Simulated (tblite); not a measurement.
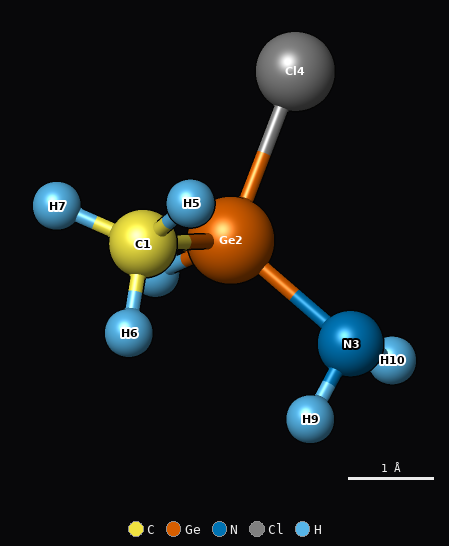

**Figure 1.** The structure as given in the input (ball-and-stick view, seen at a tilt; atoms are numbered from 1 in the order of the input). Sticks mark near contacts.

CH₆ClGeN: geometry relaxation (part 1 of 4)

System: CH₆ClGeN.
Method: GFN2-xTB geometry optimisation, gas phase (tblite 0.8.0).

**Input file**
```
{"job": {"kind": "relax", "xc": "GFN2-xTB", "basis": "xTB"}, "charge": 0, "multiplicity": 1}
C     -1.437700     0.037500     0.042900
Ge     0.406100     0.528900    -0.225500
N      1.442600    -0.859700     0.532600
Cl     0.824400     2.420900     0.751400
H     -1.703300     0.121500     1.116300
H     -1.563400    -1.027300    -0.244300
H     -2.132400     0.622300    -0.620800
H      0.668300     0.688100    -1.722600
H      1.067100    -1.739700     0.086000
H      2.437300    -0.788000     0.261400
```

The first line tells a small driver script what to run in tblite; the rest is the geometry in Å.

Command:
```bash
OMP_NUM_THREADS=1 python <driver script> task.json out
```

**What the program printed**
```
step      E/eV     max force
  0    -398.19982    1.433
  1    -398.30321    0.772
  2    -398.34177    0.649
  3    -398.36166    0.443
  4    -398.38202    0.552
  5    -398.39180    0.428
  6    -398.40190    0.401
  7    -398.41006    0.394
  8    -398.41900    0.324
  9    -398.42621    0.291
 10    -398.43145    0.189
 11    -398.43495    0.201
 12    -398.43795    0.170
 13    -398.44103    0.211
 14    -398.44387    0.163
 15    -398.44582    0.126
 16    -398.44691    0.085
 17    -398.44776    0.103
 18    -398.44855    0.084
 19    -398.44902    0.053
 20    -398.44925    0.036
 21    -398.44943    0.042
 22    -398.44967    0.060
 23    -398.45004    0.076
 24    -398.45048    0.069
 25    -398.45088    0.062
 26    -398.45117    0.049
 27    -398.45142    0.056
 28    -398.45174    0.077
 29    -398.45217    0.074
 30    -398.45265    0.063
 31    -398.45309    0.064
 32    -398.45355    0.082
 33    -398.45413    0.128
 34    -398.45481    0.132
 35    -398.45545    0.083
 36    -398.45586    0.051
 37    -398.45608    0.039
 38    -398.45627    0.054
 39    -398.45650    0.052
 40    -398.45671    0.042
 41    -398.45683    0.031
 42    -398.45692    0.037
 43    -398.45702    0.029
 44    -398.45720    0.030
 45    -398.45727    0.034
 46    -398.45737    0.026
 47    -398.45745    0.028
 48    -398.45761    0.032
 49    -398.45781    0.039
 50    -398.45801    0.046
 51    -398.45817    0.044
 52    -398.45831    0.048
 53    -398.45844    0.019
 54    -398.45850    0.015
 55    -398.45852    0.013
 56    -398.45853    0.014
 57    -398.45856    0.013
 58    -398.45859    0.016
 59    -398.45863    0.015
 60    -398.45866    0.014
 61    -398.45868    0.015
 62    -398.45871    0.016
 63    -398.45877    0.028
 64    -398.45886    0.039
 65    -398.45895    0.037
 66    -398.45901    0.018
 67    -398.45904    0.011
 68    -398.45906    0.014
 69    -398.45909    0.025
 70    -398.45914    0.033
 71    -398.45920    0.030
 72    -398.45925    0.016
 73    -398.45927    0.017
 74    -398.45930    0.017
 75    -398.45934    0.026
 76    -398.45943    0.038
 77    -398.45959    0.043
 78    -398.45977    0.043
 79    -398.45992    0.042
 80    -398.45997    0.062
 81    -398.46014    0.037
 82    -398.46021    0.022
 83    -398.46028    0.013
 84    -398.46029    0.008
```

**Trajectory as extended XYZ (Å, eV, eV/Å), 78 of the 85 frames kept, from step=0 to step=84**
```
10
Properties=species:S:1:pos:R:3:forces:R:3 step=0 energy=-398.19982
C    -1.4377    0.0375    0.0429   -1.3040  -0.4650  -0.1210
Ge    0.4061    0.5289   -0.2255    0.8760   0.3120   0.3480
N     1.4426   -0.8597    0.5326   -0.2060  -0.3870  -1.2620
Cl    0.8244    2.4209    0.7514   -0.0250  -0.7290  -0.3320
H    -1.7033    0.1215    1.1163   -0.0860   0.0870  -0.7790
H    -1.5634   -1.0273   -0.2443   -0.0040   0.5860   0.2170
H    -2.1324    0.6223   -0.6208    0.5940  -0.4320   0.9250
H     0.6683    0.6881   -1.7226    0.1620   0.1320  -0.0280
H     1.0671   -1.7397    0.0860    0.6910   1.0310   0.7160
H     2.4373   -0.7880    0.2614   -0.6970  -0.1350   0.3170
10
Properties=species:S:1:pos:R:3:forces:R:3 step=1 energy=-398.30321
C    -1.4563    0.0308    0.0412   -0.2310  -0.1840   0.0080
Ge    0.4186    0.5334   -0.2205    0.2760   0.0770   0.2170
N     1.4396   -0.8653    0.5146   -0.1440   0.4240  -0.6290
Cl    0.8241    2.4105    0.7467    0.0330  -0.5860  -0.2410
H    -1.7046    0.1228    1.1052   -0.2000   0.0840  -0.4340
H    -1.5634   -1.0189   -0.2412   -0.1010   0.1330   0.0880
H    -2.1240    0.6162   -0.6075    0.1740  -0.1380   0.5300
H     0.6706    0.6900   -1.7230    0.1730   0.1430  -0.0100
H     1.0769   -1.7249    0.0962    0.3040   0.1700   0.2630
H     2.4273   -0.7899    0.2659   -0.2840  -0.1230   0.2080
10
Properties=species:S:1:pos:R:3:forces:R:3 step=2 energy=-398.34177
C    -1.4650    0.0255    0.0410    0.3880  -0.0440   0.0440
Ge    0.4272    0.5359   -0.2147   -0.1240  -0.0330  -0.0460
N     1.4358   -0.8566    0.4970   -0.1770   0.5780  -0.2350
Cl    0.8248    2.3953    0.7403    0.0890  -0.3980  -0.1260
H    -1.7093    0.1249    1.0933   -0.2600   0.0770  -0.0630
H    -1.5657   -1.0144   -0.2387   -0.1430  -0.1750  -0.0020
H    -2.1185    0.6119   -0.5931   -0.1170   0.1000   0.1890
H     0.6749    0.6936   -1.7233    0.1600   0.1460   0.0350
H     1.0857   -1.7184    0.1041    0.0800  -0.2000   0.0750
H     2.4191   -0.7931    0.2715    0.1040  -0.0500   0.1280
10
Properties=species:S:1:pos:R:3:forces:R:3 step=3 energy=-398.36166
C    -1.4631    0.0218    0.0416    0.4430   0.0160   0.0080
Ge    0.4295    0.5368   -0.2130   -0.2860  -0.0450  -0.2550
N     1.4306   -0.8436    0.4839   -0.0610   0.3240  -0.1200
Cl    0.8267    2.3810    0.7351    0.1230  -0.2440  -0.0360
H    -1.7161    0.1273    1.0865   -0.2380   0.0570   0.1130
H    -1.5693   -1.0150   -0.2374   -0.1390  -0.2460  -0.0260
H    -2.1176    0.6115   -0.5827   -0.1640   0.1490   0.0590
H     0.6798    0.6979   -1.7228    0.1360   0.1450   0.0520
H     1.0916   -1.7178    0.1097    0.0180  -0.1700   0.0800
H     2.4169   -0.7954    0.2765    0.1670   0.0150   0.1240
10
Properties=species:S:1:pos:R:3:forces:R:3 step=4 energy=-398.38202
C    -1.4542    0.0175    0.0418    0.1400   0.0210   0.0010
Ge    0.4267    0.5375   -0.2172   -0.3200  -0.0400  -0.4480
N     1.4241   -0.8246    0.4646    0.1340  -0.0860  -0.0170
Cl    0.8316    2.3592    0.7284    0.1560  -0.0400   0.0770
H    -1.7289    0.1313    1.0808   -0.1220   0.0080   0.1690
H    -1.5762   -1.0201   -0.2362   -0.0990  -0.1640  -0.0160
H    -2.1192    0.6136   -0.5685   -0.0980   0.1050  -0.0240
H     0.6884    0.7061   -1.7210    0.0940   0.1470   0.0200
H     1.0997   -1.7183    0.1194   -0.0310  -0.0550   0.1110
H     2.4167   -0.7975    0.2855    0.1470   0.1050   0.1270
10
Properties=species:S:1:pos:R:3:forces:R:3 step=5 energy=-398.39180
C    -1.4488    0.0155    0.0420   -0.1590  -0.0200   0.0180
Ge    0.4206    0.5372   -0.2265   -0.1750  -0.0570  -0.3860
N     1.4234   -0.8172    0.4548    0.1340  -0.1750   0.0080
Cl    0.8366    2.3480    0.7264    0.1510   0.0140   0.1000
H    -1.7368    0.1332    1.0802   -0.0240  -0.0230   0.1080
H    -1.5811   -1.0248   -0.2358   -0.0690  -0.0450   0.0090
H    -2.1211    0.6160   -0.5618   -0.0290   0.0410  -0.0290
H     0.6941    0.7126   -1.7200    0.0710   0.1490  -0.0520
H     1.1033   -1.7191    0.1260   -0.0340  -0.0190   0.1140
H     2.4187   -0.7967    0.2920    0.1340   0.1350   0.1110
10
Properties=species:S:1:pos:R:3:forces:R:3 step=7 energy=-398.41006
C    -1.4526    0.0096    0.0443   -0.3910  -0.0460   0.0190
Ge    0.4045    0.5322   -0.2596    0.1540  -0.0940   0.0720
N     1.4274   -0.8091    0.4367    0.0340  -0.0830  -0.0140
Cl    0.8541    2.3263    0.7275    0.0930  -0.0310   0.0450
H    -1.7510    0.1351    1.0831    0.1280  -0.0620   0.0080
H    -1.5942   -1.0337   -0.2338   -0.0650   0.1000   0.0370
H    -2.1260    0.6216   -0.5506   -0.0160  -0.0430  -0.0600
H     0.7088    0.7336   -1.7244    0.0320   0.1440  -0.2570
H     1.1084   -1.7233    0.1443    0.0260  -0.0070   0.0920
H     2.4295   -0.7876    0.3101    0.0040   0.1230   0.0580
10
Properties=species:S:1:pos:R:3:forces:R:3 step=8 energy=-398.41900
C    -1.4640    0.0055    0.0462   -0.2060   0.0030  -0.0130
Ge    0.3985    0.5265   -0.2771    0.1900  -0.0780   0.2500
N     1.4311   -0.8068    0.4271   -0.0180  -0.0070  -0.0170
Cl    0.8668    2.3138    0.7297    0.0560  -0.0790   0.0020
H    -1.7556    0.1343    1.0860    0.1470  -0.0620   0.0070
H    -1.6036   -1.0368   -0.2320   -0.0970   0.0790   0.0270
H    -2.1300    0.6241   -0.5469   -0.0790  -0.0450  -0.0880
H     0.7179    0.7496   -1.7341    0.0020   0.1200  -0.2700
H     1.1114   -1.7267    0.1568    0.0750  -0.0200   0.0740
H     2.4363   -0.7788    0.3218   -0.0700   0.0880   0.0270
10
Properties=species:S:1:pos:R:3:forces:R:3 step=9 energy=-398.42621
C    -1.4763    0.0024    0.0473    0.0170   0.0550  -0.0450
Ge    0.3960    0.5202   -0.2881    0.1430  -0.0300   0.2520
N     1.4342   -0.8053    0.4187   -0.0510   0.0330   0.0020
Cl    0.8789    2.3016    0.7318    0.0320  -0.1010  -0.0190
H    -1.7570    0.1326    1.0892    0.1360  -0.0480   0.0090
H    -1.6138   -1.0385   -0.2300   -0.1230   0.0380   0.0100
H    -2.1353    0.6257   -0.5458   -0.1260  -0.0390  -0.0920
H     0.7258    0.7657   -1.7471   -0.0390   0.0800  -0.1760
H     1.1154   -1.7302    0.1690    0.1090  -0.0410   0.0570
H     2.4409   -0.7695    0.3324   -0.0990   0.0540   0.0030
10
Properties=species:S:1:pos:R:3:forces:R:3 step=10 energy=-398.43145
C    -1.4853    0.0013    0.0472    0.1590   0.0770  -0.0660
Ge    0.3967    0.5151   -0.2922    0.0520   0.0260   0.1230
N     1.4358   -0.8043    0.4129   -0.0580   0.0320   0.0360
Cl    0.8886    2.2910    0.7331    0.0260  -0.0890  -0.0130
H    -1.7551    0.1303    1.0919    0.1140  -0.0260  -0.0040
H    -1.6237   -1.0390   -0.2284   -0.1250   0.0140  -0.0040
H    -2.1417    0.6261   -0.5468   -0.1280  -0.0370  -0.0650
H     0.7306    0.7791   -1.7598   -0.0760   0.0340  -0.0400
H     1.1204   -1.7334    0.1792    0.1180  -0.0630   0.0410
H     2.4425   -0.7614    0.3404   -0.0820   0.0320  -0.0080
10
Properties=species:S:1:pos:R:3:forces:R:3 step=11 energy=-398.43495
C    -1.4888    0.0020    0.0458    0.1760   0.0650  -0.0710
Ge    0.3986    0.5125   -0.2923   -0.0300   0.0540  -0.0270
N     1.4357   -0.8037    0.4102   -0.0500   0.0070   0.0650
Cl    0.8952    2.2830    0.7339    0.0310  -0.0560   0.0100
H    -1.7512    0.1282    1.0932    0.0970  -0.0020  -0.0300
H    -1.6323   -1.0385   -0.2274   -0.1010   0.0180  -0.0120
H    -2.1480    0.6253   -0.5488   -0.0920  -0.0390  -0.0200
H     0.7319    0.7880   -1.7686   -0.0960   0.0000   0.0660
H     1.1260   -1.7365    0.1864    0.1080  -0.0720   0.0290
H     2.4417   -0.7555    0.3450   -0.0440   0.0250  -0.0090
10
Properties=species:S:1:pos:R:3:forces:R:3 step=12 energy=-398.43795
C    -1.4889    0.0039    0.0431    0.1110   0.0300  -0.0640
Ge    0.4001    0.5115   -0.2923   -0.0780   0.0500  -0.1420
N     1.4346   -0.8035    0.4096   -0.0340  -0.0190   0.0770
Cl    0.9009    2.2757    0.7349    0.0370  -0.0180   0.0340
H    -1.7455    0.1264    1.0935    0.0860   0.0240  -0.0610
H    -1.6411   -1.0372   -0.2268   -0.0570   0.0310  -0.0180
H    -2.1547    0.6235   -0.5510   -0.0370  -0.0380   0.0280
H     0.7307    0.7950   -1.7746   -0.1010  -0.0230   0.1310
H     1.1327   -1.7403    0.1927    0.0880  -0.0620   0.0200
H     2.4400   -0.7503    0.3484   -0.0150   0.0270  -0.0050
10
Properties=species:S:1:pos:R:3:forces:R:3 step=13 energy=-398.44103
C    -1.4872    0.0063    0.0391    0.0000  -0.0160  -0.0470
Ge    0.4006    0.5113   -0.2945   -0.0850   0.0140  -0.1930
N     1.4326   -0.8036    0.4108   -0.0180  -0.0380   0.0670
Cl    0.9075    2.2679    0.7365    0.0390   0.0120   0.0500
H    -1.7375    0.1250    1.0923    0.0760   0.0510  -0.0830
H    -1.6511   -1.0350   -0.2265    0.0000   0.0380  -0.0260
H    -2.1623    0.6208   -0.5527    0.0190  -0.0220   0.0690
H     0.7272    0.8016   -1.7783   -0.0940  -0.0370   0.1510
H     1.1415   -1.7454    0.1994    0.0620  -0.0340   0.0110
H     2.4376   -0.7443    0.3516    0.0000   0.0330   0.0010
10
Properties=species:S:1:pos:R:3:forces:R:3 step=14 energy=-398.44387
C    -1.4851    0.0084    0.0342   -0.0970  -0.0520  -0.0260
Ge    0.3995    0.5113   -0.2998   -0.0540  -0.0370  -0.1490
N     1.4301   -0.8040    0.4132   -0.0050  -0.0370   0.0360
Cl    0.9144    2.2606    0.7389    0.0310   0.0170   0.0470
H    -1.7282    0.1247    1.0895    0.0640   0.0720  -0.0780
H    -1.6607   -1.0323   -0.2269    0.0500   0.0210  -0.0360
H    -2.1693    0.6179   -0.5531    0.0520   0.0110   0.0820
H     0.7219    0.8071   -1.7790   -0.0720  -0.0390   0.1140
H     1.1511   -1.7511    0.2059    0.0360   0.0020   0.0030
H     2.4352   -0.7380    0.3545   -0.0060   0.0420   0.0080
10
Properties=species:S:1:pos:R:3:forces:R:3 step=15 energy=-398.44582
C    -1.4847    0.0090    0.0304   -0.1130  -0.0550  -0.0100
Ge    0.3976    0.5105   -0.3060   -0.0150  -0.0690  -0.0380
N     1.4282   -0.8046    0.4155    0.0000  -0.0180   0.0030
Cl    0.9196    2.2556    0.7413    0.0160  -0.0030   0.0270
H    -1.7208    0.1261    1.0862    0.0480   0.0750  -0.0440
H    -1.6664   -1.0303   -0.2279    0.0680  -0.0160  -0.0440
H    -2.1734    0.6164   -0.5518    0.0420   0.0480   0.0590
H     0.7169    0.8100   -1.7772   -0.0460  -0.0310   0.0400
H     1.1585   -1.7551    0.2103    0.0160   0.0220  -0.0040
H     2.4334   -0.7330    0.3567   -0.0170   0.0480   0.0130
10
Properties=species:S:1:pos:R:3:forces:R:3 step=16 energy=-398.44691
C    -1.4860    0.0082    0.0282   -0.0640  -0.0350  -0.0040
Ge    0.3959    0.5088   -0.3102    0.0000  -0.0670   0.0510
N     1.4272   -0.8048    0.4165    0.0000   0.0010  -0.0130
Cl    0.9227    2.2527    0.7429    0.0030  -0.0280   0.0060
H    -1.7165    0.1284    1.0838    0.0330   0.0620  -0.0060
H    -1.6681   -1.0301   -0.2293    0.0560  -0.0450  -0.0460
H    -2.1748    0.6167   -0.5498    0.0130   0.0690   0.0250
H     0.7136    0.8110   -1.7753   -0.0270  -0.0230  -0.0180
H     1.1626   -1.7568    0.2126    0.0060   0.0180  -0.0080
H     2.4323   -0.7296    0.3582   -0.0190   0.0490   0.0140
10
Properties=species:S:1:pos:R:3:forces:R:3 step=17 energy=-398.44776
C    -1.4882    0.0070    0.0266   -0.0020  -0.0090  -0.0030
Ge    0.3944    0.5062   -0.3126    0.0000  -0.0410   0.0940
N     1.4265   -0.8049    0.4167   -0.0010   0.0100  -0.0150
Cl    0.9253    2.2498    0.7443   -0.0080  -0.0470  -0.0090
H    -1.7130    0.1312    1.0820    0.0150   0.0390   0.0210
H    -1.6684   -1.0309   -0.2313    0.0330  -0.0530  -0.0390
H    -2.1756    0.6185   -0.5479   -0.0100   0.0710  -0.0020
H     0.7110    0.8116   -1.7745   -0.0160  -0.0200  -0.0490
H     1.1656   -1.7578    0.2143    0.0010   0.0040  -0.0120
H     2.4313   -0.7260    0.3598   -0.0130   0.0470   0.0150
10
Properties=species:S:1:pos:R:3:forces:R:3 step=19 energy=-398.44902
C    -1.4918    0.0049    0.0236    0.0460   0.0250   0.0040
Ge    0.3921    0.5007   -0.3125   -0.0100   0.0210   0.0350
N     1.4254   -0.8051    0.4167    0.0030   0.0020   0.0010
Cl    0.9293    2.2420    0.7461   -0.0140  -0.0440  -0.0100
H    -1.7059    0.1371    1.0802   -0.0180  -0.0160   0.0250
H    -1.6683   -1.0340   -0.2361   -0.0070  -0.0010  -0.0090
H    -2.1778    0.6242   -0.5450   -0.0040   0.0250  -0.0140
H     0.7054    0.8117   -1.7759   -0.0080  -0.0290  -0.0320
H     1.1713   -1.7598    0.2169    0.0020  -0.0170  -0.0180
H     2.4291   -0.7171    0.3635    0.0100   0.0330   0.0170
10
Properties=species:S:1:pos:R:3:forces:R:3 step=20 energy=-398.44925
C    -1.4917    0.0051    0.0231    0.0210   0.0210   0.0080
Ge    0.3917    0.5002   -0.3112   -0.0060   0.0190  -0.0080
N     1.4252   -0.8053    0.4169    0.0040  -0.0040   0.0050
Cl    0.9296    2.2397    0.7462   -0.0090  -0.0260   0.0010
H    -1.7046    0.1379    1.0802   -0.0230  -0.0250   0.0110
H    -1.6683   -1.0344   -0.2373   -0.0080   0.0260   0.0000
H    -2.1782    0.6258   -0.5449    0.0120   0.0070  -0.0030
H     0.7039    0.8108   -1.7769   -0.0100  -0.0320  -0.0130
H     1.1725   -1.7604    0.2168    0.0070  -0.0110  -0.0180
H     2.4287   -0.7146    0.3644    0.0100   0.0260   0.0170
10
Properties=species:S:1:pos:R:3:forces:R:3 step=21 energy=-398.44943
C    -1.4911    0.0057    0.0229   -0.0060   0.0130   0.0120
Ge    0.3915    0.5002   -0.3104    0.0020   0.0040  -0.0360
N     1.4252   -0.8056    0.4172    0.0040  -0.0060   0.0040
Cl    0.9295    2.2379    0.7463   -0.0030  -0.0070   0.0100
H    -1.7043    0.1379    1.0805   -0.0220  -0.0270  -0.0010
H    -1.6683   -1.0341   -0.2380   -0.0060   0.0410   0.0040
H    -2.1782    0.6269   -0.5449    0.0230  -0.0030   0.0070
H     0.7027    0.8094   -1.7778   -0.0110  -0.0330   0.0000
H     1.1733   -1.7610    0.2162    0.0140  -0.0010  -0.0170
H     2.4286   -0.7126    0.3653    0.0050   0.0180   0.0180
10
Properties=species:S:1:pos:R:3:forces:R:3 step=22 energy=-398.44967
C    -1.4905    0.0067    0.0230   -0.0320   0.0040   0.0140
Ge    0.3911    0.5002   -0.3099    0.0130  -0.0190  -0.0550
N     1.4252   -0.8060    0.4177    0.0010  -0.0040   0.0010
Cl    0.9292    2.2353    0.7466    0.0040   0.0150   0.0200
H    -1.7045    0.1373    1.0810   -0.0200  -0.0250  -0.0110
H    -1.6684   -1.0330   -0.2390   -0.0050   0.0480   0.0050
H    -2.1776    0.6285   -0.5448    0.0290  -0.0080   0.0150
H     0.7009    0.8068   -1.7790   -0.0110  -0.0310   0.0080
H     1.1747   -1.7617    0.2151    0.0250   0.0130  -0.0160
H     2.4286   -0.7096    0.3668   -0.0050   0.0060   0.0180
10
Properties=species:S:1:pos:R:3:forces:R:3 step=23 energy=-398.45004
C    -1.4899    0.0084    0.0234   -0.0510  -0.0060   0.0140
Ge    0.3907    0.4997   -0.3104    0.0240  -0.0440  -0.0570
N     1.4253   -0.8064    0.4182   -0.0020   0.0020  -0.0050
Cl    0.9290    2.2312    0.7475    0.0120   0.0400   0.0270
H    -1.7052    0.1361    1.0816   -0.0160  -0.0190  -0.0150
H    -1.6688   -1.0306   -0.2406   -0.0070   0.0420   0.0030
H    -2.1763    0.6312   -0.5442    0.0260  -0.0070   0.0190
H     0.6980    0.8023   -1.7809   -0.0080  -0.0250   0.0120
H     1.1775   -1.7627    0.2131    0.0400   0.0280  -0.0140
H     2.4286   -0.7045    0.3697   -0.0180  -0.0110   0.0170
10
Properties=species:S:1:pos:R:3:forces:R:3 step=24 energy=-398.45048
C    -1.4899    0.0105    0.0242   -0.0500  -0.0120   0.0100
Ge    0.3902    0.4980   -0.3123    0.0260  -0.0540  -0.0350
N     1.4254   -0.8068    0.4185   -0.0040   0.0090  -0.0090
Cl    0.9293    2.2259    0.7492    0.0180   0.0560   0.0230
H    -1.7065    0.1342    1.0824   -0.0110  -0.0090  -0.0100
H    -1.6697   -1.0270   -0.2427   -0.0140   0.0190  -0.0030
H    -2.1744    0.6349   -0.5430    0.0120   0.0030   0.0170
H     0.6941    0.7962   -1.7836   -0.0030  -0.0170   0.0060
H     1.1821   -1.7637    0.2104    0.0530   0.0340  -0.0140
H     2.4284   -0.6976    0.3743   -0.0260  -0.0280   0.0170
10
Properties=species:S:1:pos:R:3:forces:R:3 step=25 energy=-398.45088
C    -1.4906    0.0122    0.0251   -0.0280  -0.0130   0.0010
Ge    0.3899    0.4954   -0.3148    0.0140  -0.0360   0.0010
N     1.4254   -0.8068    0.4185   -0.0040   0.0120  -0.0080
Cl    0.9302    2.2215    0.7511    0.0170   0.0520   0.0090
H    -1.7080    0.1324    1.0830   -0.0070   0.0000   0.0010
H    -1.6712   -1.0234   -0.2448   -0.0250  -0.0100  -0.0110
H    -2.1726    0.6387   -0.5416   -0.0070   0.0160   0.0100
H     0.6904    0.7903   -1.7861    0.0020  -0.0090  -0.0050
H     1.1876   -1.7642    0.2079    0.0550   0.0240  -0.0160
H     2.4278   -0.6914    0.3791   -0.0190  -0.0360   0.0170
```

The GFN2-xTB geometry optimisation behind this (10 atoms in its input) took 0.27 s of wall time on one thread of Intel Xeon 6975P-C, with a peak memory of 0.18 GiB. The host was shared, so the time is rough.
